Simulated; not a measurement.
# Soft modes of SiS₂

SiS₂ (space group Fm3̄m, No. 225), a = 5.840 Å. The phonons were computed with PBEsol by linear response on a 4 × 4 × 4 mesh of wavevectors (a plane-wave cutoff of 420 eV and 12 × 12 × 12 k-points), at the computed lattice constants.

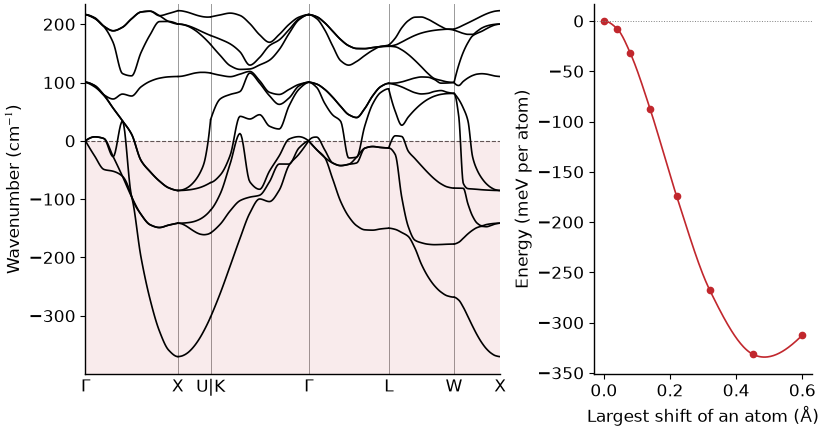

What lies below zero in the plot are imaginary frequencies. Five branches dip below zero; the softest mode has 370i cm⁻¹, at X. A static lattice of this kind isn't a minimum of the energy with PBEsol: displacing the atoms along the softest mode lowers it. In it S has 100 % of the kinetic energy. The right-hand panel shows the energy as the atoms are moved along this pattern in the fixed cell: it falls to −331.4 meV per atom at a shift of about 0.45 Å and then rises again, one side of a double well. Interpolated over the whole Brillouin zone, roughly 40 % of the modes are imaginary.

This is a hypothetical crystal: its structure was drawn up for calculations, not measured.

Cost of the run (DFPT phonons, PBEsol, SiS2, 3 atoms, k-mesh 12×12×12, cutoff 420 eV, q-mesh 4×4×4): 76 s of wall time on 4 threads of AMD EPYC 9R45 (Zen 5), shared host.
